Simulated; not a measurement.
## 5-layer 1T-TiSe2 (AA) in a perpendicular field

What dipole does a perpendicular field induce in the 5-layer 1T-TiSe2 (AA)? A positive field points along +c.

Method: plane-wave DFT, PBE-D3(BJ), built-in PAW.

**1. Starting point**

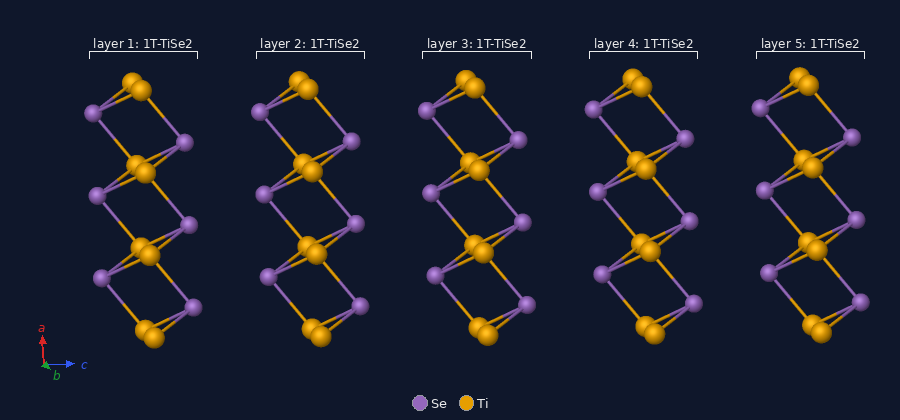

The starting structure, seen from the side, with the c axis across the page (selenium purple, titanium orange). 3×1×1 cells are drawn. Some periodic images of atoms are drawn too.

The cell holds 15 atoms: 10 Se and 5 Ti. Its edges and angles: a = 3.540 Å, b = 3.540 Å, c = 89.825 Å, α = 90.0°, β = 90.0°, γ = 120.0°. Regions: layer 1: 1T-TiSe2, 3 atoms (2 Se and 1 Ti); layer 2: 1T-TiSe2, 3 atoms (2 Se and 1 Ti); layer 3: 1T-TiSe2, 3 atoms (2 Se and 1 Ti); layer 4: 1T-TiSe2, 3 atoms (2 Se and 1 Ti); layer 5: 1T-TiSe2, 3 atoms (2 Se and 1 Ti). Vacuum lies along c.

As a file:

```cif
data_structure
_symmetry_space_group_name_H-M 'P 1'
_symmetry_Int_Tables_number 1
_cell_length_a 3.5400
_cell_length_b 3.5400
_cell_length_c 89.8247
_cell_angle_alpha 90.000
_cell_angle_beta 90.000
_cell_angle_gamma 120.000
_cell_volume 974.84
loop_
_atom_site_label
_atom_site_type_symbol
_atom_site_fract_x
_atom_site_fract_y
_atom_site_fract_z
_atom_site_occupancy
Se1 Se 0.66667 0.33333 0.33621 1
Ti2 Ti 0.00000 0.00000 0.35516 1
Se3 Se 0.33333 0.66667 0.37412 1
Se4 Se 0.66667 0.33333 0.40863 1
Ti5 Ti 0.00000 0.00000 0.42758 1
Se6 Se 0.33333 0.66667 0.44654 1
Se7 Se 0.66667 0.33333 0.48105 1
Ti8 Ti 0.00000 0.00000 0.50000 1
Se9 Se 0.33333 0.66667 0.51895 1
Se10 Se 0.66667 0.33333 0.55346 1
Ti11 Ti 0.00000 0.00000 0.57242 1
Se12 Se 0.33333 0.66667 0.59137 1
Se13 Se 0.66667 0.33333 0.62588 1
Ti14 Ti 0.00000 0.00000 0.64484 1
Se15 Se 0.33333 0.66667 0.66379 1
```

**2. Relaxing the slab**

The starting cell is a guess, so the in-plane lattice and the atoms are relaxed first, with the slab cut off from its images along the normal.

File input.yaml:

```yaml
crystal:
  lattice:
    - [3.54, 0.0, 0.0]
    - [-1.77, 3.0657299294, 0.0]
    - [0.0, 0.0, 89.8246879533]
  atoms:
    - { symbol: Se, position: [0.6666666667, 0.3333333333, 0.3362104638] }
    - { symbol: Ti, position: [0.0, 0.0, 0.355163703] }
    - { symbol: Se, position: [0.3333333333, 0.6666666667, 0.3741169422] }
    - { symbol: Se, position: [0.6666666667, 0.3333333333, 0.4086286123] }
    - { symbol: Ti, position: [0.0, 0.0, 0.4275818515] }
    - { symbol: Se, position: [0.3333333333, 0.6666666667, 0.4465350907] }
    - { symbol: Se, position: [0.6666666667, 0.3333333333, 0.4810467608] }
    - { symbol: Ti, position: [0.0, 0.0, 0.5] }
    - { symbol: Se, position: [0.3333333333, 0.6666666667, 0.5189532392] }
    - { symbol: Se, position: [0.6666666667, 0.3333333333, 0.5534649093] }
    - { symbol: Ti, position: [0.0, 0.0, 0.5724181485] }
    - { symbol: Se, position: [0.3333333333, 0.6666666667, 0.5913713877] }
    - { symbol: Se, position: [0.6666666667, 0.3333333333, 0.6258830578] }
    - { symbol: Ti, position: [0.0, 0.0, 0.644836297] }
    - { symbol: Se, position: [0.3333333333, 0.6666666667, 0.6637895362] }
  periodic: [true, true, false]
kpoints:
  mp_grid: { grid: [12, 12, 1] }
hamiltonian:
  xc: pbe
  dispersion: d3bj
scf:
  occupations: { method: fermi_dirac, width: 0.05 }
  convergence: { dr2_threshold: 1.0e-09 }
relax:
  f_tol: 0.004
  max_steps: 90
  cell: {}
output:
  write_potential: true
  write_density: true
  volumetric_format: npy
```

Launch:

```console
$ dft run input.yaml --threads 8 --pin off --max-ram 12288MiB --backend cpu --events-out ev --progress --plain --runs-dir out
```

Numbers of over 12 decimals in the logs are rounded to 6 here.

Log:

```text
Warning: relax.cell: scf.convergence.dr2_threshold = 1e-9 eV is looser than the 9.65060921144e-11 eV advised for a relaxation that steers and ends on the stress (1e-10 eV for each atom of the cell: 15, times the square of relax.cell.stress_2d_tol = 0.05 N/m over 39.4 Å (the atoms' height at the walk's start and 5 Å past either face), 1.268e-2 GPa, over a crystal's default 0.05). What an SCF threshold leaves in a stress goes as its square root, and in the free energy as the threshold itself, and one threshold admits the most on a small cell: [figures from the program's tests cut] Set scf.convergence.dr2_threshold to 9.65060921144e-11 eV or tighter. [rest of the remark cut]
Engine: dft, aarch64-unknown-linux-gnu
Pseudopotentials: kind: paw
Pseudopotential: Se, paw, valence charge 16, recommended cutoff 420 eV (normal), Se.paw
Pseudopotential: Ti, paw, valence charge 12, recommended cutoff 420 eV (normal), Ti.paw
Functional definition: PBE
  parameter kappa = 0.804
  parameter beta = 0.066725
  exchange = pbe_x(kappa = kappa, mu = beta*pi^2/3)
  correlation = pbe_c(beta = beta)
Crystal: 15 atoms, lattice volume = 974.839 Å³
Basis set: ecut = 420 eV, 18871 PW (Γ), exchange–correlation on 48×48×1250 points (8 copies of the dense FFT grid, shifted against one another)
Bands: 132, of which v1, the nominal top of the filled ones, is band 110 counted from 1 (109 counted from 0)
Symmetry: 12 space group operations
Space group: P-3m1 (ITA 164), of the structure as read, at distance tolerance 9.9e-5 Å
k-points: 19 of 144
Non-local potential: Se, projectors of the file, l = 0: 2, l = 1: 2, l = 2: 3, l = 3: 1
Non-local potential: Ti, projectors of the file, l = 0: 3, l = 1: 2, l = 2: 3, l = 3: 1
PAW form: soft (Blöchl's): semilocal exchange-correlation on the pseudo side does not see the compensation charge
PAW one-centre angular grid: Se, 590 points (default); XC on 64 Gauss nodes
PAW one-centre angular grid: Ti, 590 points (default); XC on 64 Gauss nodes
Initial density: superposition of atomic densities (neutral atoms: chi_scale 0, normalization atom), corrected by the library's trained network
Initial wavefunctions: pseudopotential atomic-orbital guess
Functional: x = pbe(κ = 0.804, μ = 0.219515), c = pbe(β = 0.066725)
SCF iter   1: F=—  HF=-67210.434687 eV  |F-HF|=—  |Δ(HF+E_count)|=         —  Δρ=1.22e-3  dr2=2.58e-1  ethr=1.77e-3  ⟨swp⟩=9.2  Hψ=11088  notcnv=0  defer=18
preconditioner: auto → LDOS  [metal: Δε(μ)=0.036 eV  Ē_g=6.507 eV  σ=0.050 eV  W_gap=0.18  n_scr=162 (ndim 8)  ℏωp=10.6 eV  f_vac=0.636  D(μ)=4.18/eV (n_scr^D=24)  β→1.0]
SCF iter   2: F=—  HF=-67210.418947 eV  |F-HF|=—  |Δ(HF+E_count)|=   1.57e-2  Δρ=9.24e-4  dr2=8.36e-2  ethr=1.17e-4  ⟨swp⟩=2.3  Hψ=4072  notcnv=0  defer=91
SCF iter   3: F=—  HF=-67210.413975 eV  |F-HF|=—  |Δ(HF+E_count)|=   4.97e-3  Δρ=3.44e-4  dr2=9.11e-3  ethr=3.80e-5  ⟨swp⟩=2.5  Hψ=3313  notcnv=0  defer=91
SCF iter   4: F=—  HF=-67210.413446 eV  |F-HF|=—  |Δ(HF+E_count)|=   5.29e-4  Δρ=8.19e-5  dr2=2.28e-4  ethr=4.14e-6  ⟨swp⟩=2.6  Hψ=3312  notcnv=0  defer=91
SCF iter   5: F=—  HF=-67210.413492 eV  |F-HF|=—  |Δ(HF+E_count)|=   4.64e-5  Δρ=3.72e-5  dr2=2.38e-5  ethr=1.03e-7  ⟨swp⟩=2.6  Hψ=3883  notcnv=0  defer=91
SCF iter   6: F=—  HF=-67210.413536 eV  |F-HF|=—  |Δ(HF+E_count)|=   4.37e-5  Δρ=1.38e-5  dr2=3.00e-6  ethr=1.08e-8  ⟨swp⟩=3.0  Hψ=3679  notcnv=0  defer=91
SCF iter   7: F=—  HF=-67210.413460 eV  |F-HF|=—  |Δ(HF+E_count)|=   7.58e-5  Δρ=5.61e-6  dr2=9.25e-7  ethr=1.36e-9  ⟨swp⟩=3.0  Hψ=3502  notcnv=0  defer=88
SCF iter   8: F=—  HF=-67210.413461 eV  |F-HF|=—  |Δ(HF+E_count)|=   6.53e-7  Δρ=1.85e-6  dr2=2.66e-8  ethr=4.20e-10  ⟨swp⟩=2.8  Hψ=3385  notcnv=0  defer=88
SCF iter   9: F=—  HF=-67210.413461 eV  |F-HF|=—  |Δ(HF+E_count)|=   1.87e-7  Δρ=7.01e-7  dr2=7.14e-9  ethr=1.21e-11  ⟨swp⟩=3.1  Hψ=4168  notcnv=0  defer=88
SCF iter  10: F=-67210.413461 eV  HF=-67210.413461 eV  |F-HF|=9.31e-9  |Δ(HF+E_count)|=   3.04e-8  Δρ=2.01e-7  dr2=4.94e-10  ethr=1.00e-12  ⟨swp⟩=8.2  Hψ=16674  notcnv=0
SCF 1 converged in 10 iterations: F = -67210.413461 eV  dr2 = 4.94e-10
  greatest PAW one-centre occupation: 1.000 electrons in one spin orbital (limit 2), on the Se atom at site 9 (counted from 0), in its partial waves of l = 2
relax step   1: F+E_penalty+E_count = -67210.41346093 eV  Δ(F+E_penalty+E_count) = +0.000e0 eV  max|allowed force component| = 1.477e0 eV/Å  Δτ_max = 0.0000 Å  P = -21.986 N/m  Ω = 974.839 Å³  fix = [c, alpha, beta]  reactions: c +0.000 N/m  (10 SCF iters, accepted)
Crystal: 15 atoms, lattice volume = 945.505 Å³
Basis set: ecut = 420 eV, 18391 PW (Γ), exchange–correlation on 48×48×1250 points (8 copies of the dense FFT grid, shifted against one another)
Initial density: handed on by an earlier stage of this run
Initial wavefunctions: those handed on with the density
iter 1 solved again at ethr=9.66e-4 eV; its pass at ethr=3.10e-3 eV (dr2=2.12e0 eV) is discarded
SCF iter   1: F=—  HF=-67211.824032 eV  |F-HF|=—  |Δ(HF+E_count)|=         —  Δρ=8.78e-3  dr2=2.13e0  ethr=9.66e-4  ⟨swp⟩=2.3  Hψ=14096  notcnv=0
preconditioner: auto → LDOS  [metal: Δε(μ)=0.009 eV  Ē_g=6.902 eV  σ=0.050 eV  W_gap=0.05  n_scr=150 (ndim 8)  ℏωp=10.8 eV  f_vac=0.642  D(μ)=5.14/eV (n_scr^D=28)  β→1.0]
SCF iter   2: F=—  HF=-67212.062686 eV  |F-HF|=—  |Δ(HF+E_count)|=   2.39e-1  Δρ=1.12e-2  dr2=3.90e0  ethr=9.66e-4  ⟨swp⟩=3.9  Hψ=4491  notcnv=0
SCF iter   3: F=—  HF=-67211.585885 eV  |F-HF|=—  |Δ(HF+E_count)|=   4.77e-1  Δρ=2.17e-3  dr2=9.87e-2  ethr=9.66e-4  ⟨swp⟩=3.0  Hψ=4060  notcnv=0  defer=79
SCF iter   4: F=—  HF=-67211.564703 eV  |F-HF|=—  |Δ(HF+E_count)|=   2.12e-2  Δρ=5.78e-4  dr2=7.74e-3  ethr=4.49e-5  ⟨swp⟩=2.9  Hψ=3988  notcnv=0  defer=93
SCF iter   5: F=—  HF=-67211.562531 eV  |F-HF|=—  |Δ(HF+E_count)|=   2.17e-3  Δρ=1.36e-4  dr2=5.75e-4  ethr=3.52e-6  ⟨swp⟩=3.0  Hψ=4058  notcnv=0  defer=93
SCF iter   6: F=—  HF=-67211.562453 eV  |F-HF|=—  |Δ(HF+E_count)|=   7.82e-5  Δρ=6.05e-5  dr2=1.17e-4  ethr=2.61e-7  ⟨swp⟩=3.2  Hψ=4288  notcnv=0  defer=93
SCF iter   7: F=—  HF=-67211.562444 eV  |F-HF|=—  |Δ(HF+E_count)|=   9.22e-6  Δρ=2.29e-5  dr2=2.03e-5  ethr=5.31e-8  ⟨swp⟩=3.0  Hψ=3656  notcnv=0  defer=93
SCF iter   8: F=—  HF=-67211.562495 eV  |F-HF|=—  |Δ(HF+E_count)|=   5.09e-5  Δρ=7.24e-6  dr2=1.96e-6  ethr=9.21e-9  ⟨swp⟩=2.9  Hψ=3692  notcnv=0  defer=93
SCF iter   9: F=—  HF=-67211.562396 eV  |F-HF|=—  |Δ(HF+E_count)|=   9.85e-5  Δρ=1.38e-6  dr2=3.82e-8  ethr=8.90e-10  ⟨swp⟩=3.1  Hψ=4437  notcnv=0  defer=93
[...]
relax step  11: F+E_penalty+E_count = -67211.96125782 eV  Δ(F+E_penalty+E_count) = -4.683e-5 eV  max|allowed force component| = 3.591e-2 eV/Å  Δτ_max = 0.0837 Å  P = +0.187 N/m  Ω = 940.814 Å³  energy of the carried Pulay correction = +7.717e-4 eV  fix = [c, alpha, beta]  (9 SCF iters, rejected (line search))
relax step  12: F+E_penalty+E_count = -67211.96228347 eV  Δ(F+E_penalty+E_count) = -1.072e-3 eV  max|allowed force component| = 4.303e-3 eV/Å  Δτ_max = 0.0404 Å  P = +0.023 N/m  Ω = 942.166 Å³  energy of the carried Pulay correction = +7.405e-4 eV  fix = [c, alpha, beta]  reactions: c +0.000 N/m  (9 SCF iters, accepted)
relax step  13: F+E_penalty+E_count = -67211.96228388 eV  Δ(F+E_penalty+E_count) = -4.127e-7 eV  max|allowed force component| = 4.746e-3 eV/Å  Δτ_max = 0.0068 Å  P = -0.031 N/m  Ω = 942.209 Å³  energy of the carried Pulay correction = +7.396e-4 eV  fix = [c, alpha, beta]  reactions: c -0.000 N/m  (7 SCF iters, accepted)
relax step  14: F+E_penalty+E_count = -67211.96229525 eV  Δ(F+E_penalty+E_count) = -1.137e-5 eV  max|allowed force component| = 1.754e-4 eV/Å  Δτ_max = 0.0031 Å  P = -0.000 N/m  Ω = 942.186 Å³  energy of the carried Pulay correction = +7.401e-4 eV  fix = [c, alpha, beta]  reactions: c -0.000 N/m  (7 SCF iters, accepted)
Initial wavefunctions: pseudopotential atomic-orbital guess (no wavefunctions were taken with the density)
iter 1 solved again at ethr=3.01e-6 eV; its pass at ethr=3.10e-3 eV (dr2=6.62e-3 eV) is discarded
SCF iter   1: F=—  HF=-67211.961339 eV  |F-HF|=—  |Δ(HF+E_count)|=         —  Δρ=1.62e-5  dr2=5.58e-7  ethr=3.01e-6  ⟨swp⟩=4.9  Hψ=18797  notcnv=0
eigensolver tolerance schedule: the retry pair's looser diagonalisation over-reported the residual by 11870.24 of it (diagonalisation noise at an unbounded share of the residual, at the tolerance the schedule requests for it); recorded, not acted on — ethr = c·dr2/N_el stays at c = 1.0e-1
SCF iter   2: F=—  HF=-67211.961342 eV  |F-HF|=—  |Δ(HF+E_count)|=   3.49e-6  Δρ=7.57e-6  dr2=1.22e-6  ethr=2.53e-10  ⟨swp⟩=5.4  Hψ=8426  notcnv=0
SCF iter   3: F=—  HF=-67211.961342 eV  |F-HF|=—  |Δ(HF+E_count)|=   5.62e-7  Δρ=2.53e-6  dr2=1.02e-7  ethr=2.53e-10  ⟨swp⟩=2.9  Hψ=4890  notcnv=0
SCF iter   4: F=—  HF=-67211.961342 eV  |F-HF|=—  |Δ(HF+E_count)|=  4.22e-10  Δρ=1.06e-6  dr2=1.61e-8  ethr=4.66e-11  ⟨swp⟩=3.1  Hψ=4055  notcnv=0
SCF iter   5: F=-67211.961342 eV  HF=-67211.961342 eV  |F-HF|=1.35e-9  |Δ(HF+E_count)|=   1.96e-8  Δρ=1.85e-7  dr2=1.64e-10  ethr=1.00e-12  ⟨swp⟩=12.6  Hψ=19902  notcnv=0
SCF 15 converged in 5 iterations: F = -67211.961342 eV  dr2 = 1.64e-10
relax step  15: F+E_penalty+E_count = -67211.96134184 eV  Δ(F+E_penalty+E_count) = +9.534e-4 eV  max|allowed force component| = 1.800e-4 eV/Å  Δτ_max = 0.0000 Å  P = +0.015 N/m  Ω = 942.186 Å³  fix = [c, alpha, beta]  reactions: c +0.000 N/m  stress off target by 1.49e-2 N/m on what of the cell is left free  SCF on the basis re-selected at this cell (its energy is not comparable with the rows above)  (5 SCF iters)
basis re-selected at this cell: Δ(F+E_penalty+E_count) = +9.534e-4 eV, ΔP = +0.015 N/m vs the last step (what re-selecting the basis moved, of the pressure what is left beyond the Pulay correction that the steps carried, after the strain that the cell walked since its last selection, with what the two solves' SCF thresholds leave and, on support functions, any second-order correction that the steps lacked; it is no m [...]
WARN: The output density's exchange-correlation potential varies sharply where the density is thin. Do not read a vacuum level from v_tot or v_xc, or from such a field of the output density. On a cell that repeats whose density bears no net charge and no dipole along the vacuum's axis use v_es (v_loc + v_h of the components); under efield.dipole_correction with no amplitude use v_es + v_field, which holds any externa [...]
SCF converged after 5 iterations
Free energy (F): -67211.961342 eV
Harris-Foulkes:  -67211.961342 eV  (|F-HF|=1.35e-9)
Internal energy: -67211.921783 eV  (E = F + TS)
E sigma→0 (E₀):  -67211.941562 eV
Entropy (-TS):   -0.039559 eV (-2.637 meV/atom)
Fermi energy:    -5.330358 eV
--- Per-component energies (eV) ---
  E_band       = -7907.966727
  E_kinetic    = 2553.409012
  E_local      = -5334619.196639  (includes V_loc(G=0)·N_el)
  E_nonlocal   = -5924.826772
  E_hartree    = 2665169.929939
  E_xc         = -1537.421591
  E_vxc        = -1602.205425  (∫ρ·V_xc dr)
  E_paw        = -24345.200632  (= ΣΔE_a)
  E_vpaw       = 1345.010465  (= ΣTr[D̂ρ^β])
  E_aug_tail   = -0.005421  (compensation charges beyond the density's cutoff)
  E_ewald      = 2631497.676541
  E_disp       = -6.286219  (pairwise vdW)
  E_smearing   = -0.039559  (= −TS)
  E_closure    = -0.000000  (closes the sum)
  Σ components = -67211.961342   (vs F -67211.961342, Δ=0.00e0)
--- Forces (eV/Å), atoms counted from 1 ---
  atom   1  Se    -0.00000000     0.00000000    -0.00013446
  atom   2  Ti     0.00000000    -0.00000000     0.00018002
  atom   3  Se     0.00000000    -0.00000000    -0.00005280
  atom   4  Se    -0.00000000     0.00000000    -0.00006815
  atom   5  Ti     0.00000000    -0.00000000     0.00010334
  atom   6  Se    -0.00000000    -0.00000000    -0.00000220
  atom   7  Se    -0.00000000     0.00000000    -0.00005076
  atom   8  Ti    -0.00000000     0.00000000     0.00000000
  atom   9  Se    -0.00000000    -0.00000000     0.00005076
  atom  10  Se    -0.00000000     0.00000000     0.00000220
  atom  11  Ti     0.00000000     0.00000000    -0.00010334
  atom  12  Se     0.00000000    -0.00000000     0.00006815
  atom  13  Se    -0.00000000     0.00000000     0.00005280
  atom  14  Ti     0.00000000     0.00000000    -0.00018002
  atom  15  Se     0.00000000    -0.00000000     0.00013446
  max |Σ_I F_I| component: 1.16e-17 eV/Å
--- 2D stress c σ (N/m, compression-positive) ---
        0.014857      -0.000000      -0.000000
       -0.000000       0.014857       0.000000
       -0.000000       0.000000       0.000000
  P = ½ c Tr σ = 0.0149 N/m
--- Band table (eV; the first three rows and the last of 19) ---
  k-point 0: bands = [... 106 lower, -4.8027, -4.8027, -4.7931, -4.7931, -4.7835, -4.7835, -4.7803, -4.7803, ... 18 higher]
  k-point 1: bands = [... 106 lower, -5.3408, -5.3265, -5.2849, -5.2638, -4.7494, -4.6605, -4.6512, -4.6385, ... 18 higher]
  k-point 2: bands = [... 106 lower, -5.8293, -5.7615, -5.7322, -5.5163, -4.8828, -4.8156, -4.7664, -4.7445, ... 18 higher]
  k-point 18: bands = [... 106 lower, -7.5308, -7.5308, -7.4466, -7.4466, -4.0541, -4.0496, -4.0474, -4.0292, ... 18 higher]
  the weakly bound empty levels are not read free of the cell's end (no_gap_told)
--- Relaxed structure (14 steps of the walk, 12 accepted, 1 SCFs on fresh bases) ---
  F+E_penalty+E_count = -67211.96134184 eV   max|allowed force component| = 1.800e-4 eV/Å   (the final SCF, on the basis selected at the relaxed cell)
  cell:  # Å, volume = 942.1862 Å³
    - [3.480208, 0.0, 0]
    - [-1.740104, 3.013948, 0]
    - [0, 0, 89.8246879533]
  atoms:
    - { symbol: Se, position: [0.666667, 0.333333, 0.351440] }
    - { symbol: Ti, position: [0, 0, 0.368926] }
    - { symbol: Se, position: [0.333333, 0.666667, 0.386211] }
    - { symbol: Se, position: [0.666667, 0.333333, 0.417266] }
    - { symbol: Ti, position: [0, 0, 0.434570] }
    - { symbol: Se, position: [0.333333, 0.666667, 0.451889] }
    - { symbol: Se, position: [0.666667, 0.333333, 0.482693] }
    - { symbol: Ti, position: [0, 0, 0.5] }
    - { symbol: Se, position: [0.333333, 0.666667, 0.517307] }
    - { symbol: Se, position: [0.666667, 0.333333, 0.548111] }
    - { symbol: Ti, position: [0, 0, 0.565430] }
    - { symbol: Se, position: [0.333333, 0.666667, 0.582734] }
    - { symbol: Se, position: [0.666667, 0.333333, 0.613789] }
    - { symbol: Ti, position: [0, 0, 0.631074] }
    - { symbol: Se, position: [0.333333, 0.666667, 0.648560] }
```

Run time: 5.7 min. Hardware: 8 threads of Arm Neoverse V2, shared host; peak memory 5.6 GiB.

Step by step:

```tsv
step	energy less that of the first step (eV)	largest force component (eV/Å)	volume (Å³)
1	0.0000	1.4772	974.84
2	-1.1489	0.6142	945.50
3	-1.3341	0.0826	937.37
4	-1.3879	0.0727	931.19
5	-1.4391	0.0337	933.20
6	-1.4888	0.0527	934.64
7	-1.5238	0.0309	936.81
8	-1.5444	0.0270	938.96
9	-1.5434	0.0920	944.12
10	-1.5477	0.0280	943.30
11	-1.5478	0.0359	940.81
12	-1.5488	0.0043	942.17
13	-1.5488	0.0047	942.21
14	-1.5488	0.0002	942.19
15*	-1.5479	0.0002	942.19
```

Relaxation steps marked * repeat the geometry before them on a plane-wave basis chosen anew for their cell, so energy and pressure can jump there. Relaxation steps 9, 11 were tried and not accepted.

The run keeps the 12 symmetry operations that it works with, so distortions that break them were not tested.

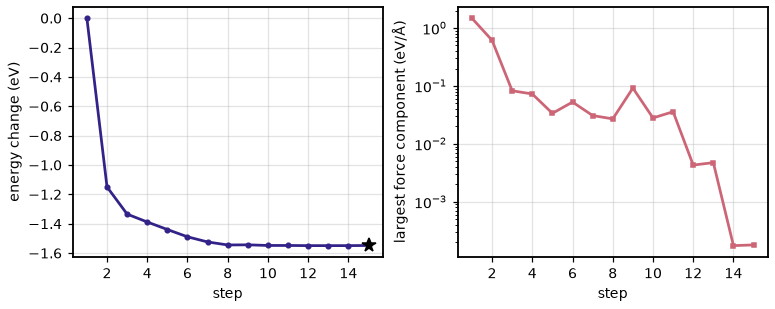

Energy and largest force along the relaxation. Stars mark steps on a basis chosen anew.

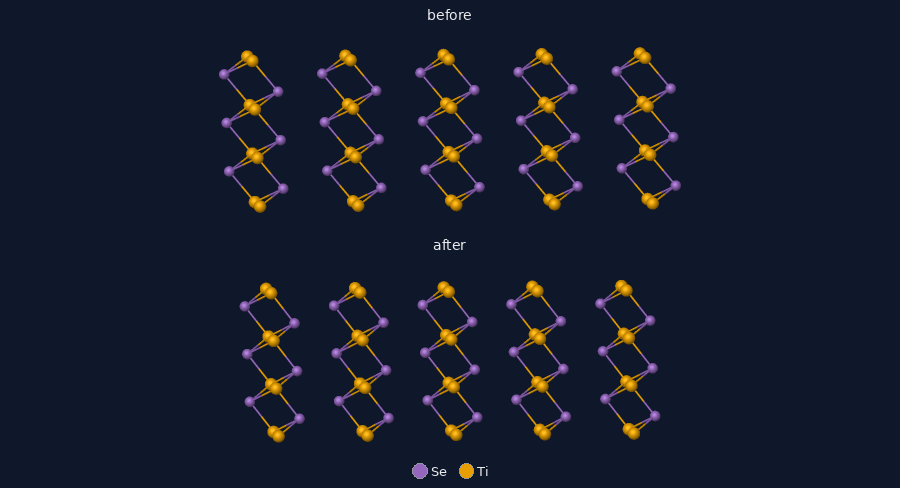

The structure before and after the relaxation, drawn at the same scale.

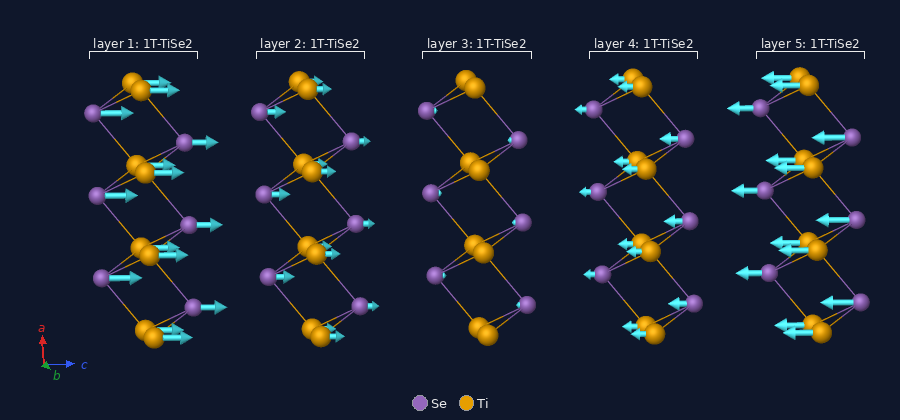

Displacements in the relaxation, scaled, measured against the changing cell; the longest in the cell stands for 1.37 Å. 3×1×1 cells are drawn. Some periodic images of atoms are drawn too.

```tsv
cell as run	before	after	change
a (Å)	3.540	3.480	-1.7 %
b (Å)	3.540	3.480	-1.7 %
```

The atoms that moved most (Å, along periodic axes as changes of fractional coordinates times the final cell, across vacuum about the mean position):

```tsv
atom	dx	dy	dz	length
Se1	0.000	0.000	1.368	1.368
Se15	0.000	0.000	-1.368	1.368
Ti14	0.000	0.000	-1.236	1.236
Ti2	0.000	0.000	1.236	1.236
Se3	0.000	0.000	1.086	1.086
Se13	0.000	0.000	-1.086	1.086
Se4	0.000	0.000	0.776	0.776
Se12	0.000	0.000	-0.776	0.776
```

Numbers from this step:

```yaml
energy_at_zero_smearing: -67211.9416 eV
```

The lattice constant a goes from 3.540 to 3.480 Å.

(Continued in part 2 of 3.)

[Logs are printed without paths, hosts, clocks, repeated set-up lines and the standing remarks that a program may print on its own settings, such as how far it seeks lower states.]

[Hosts, paths, dates, database ids (printed as entryN), source tags and the programs' standing remarks are cut or masked in the printed files.]

[Maps of the electrostatic potential energy from the program leave out the sawtooth potential of an applied field or a dipole correction, so their vacuum need not be flat; planar profiles and work functions include it.]
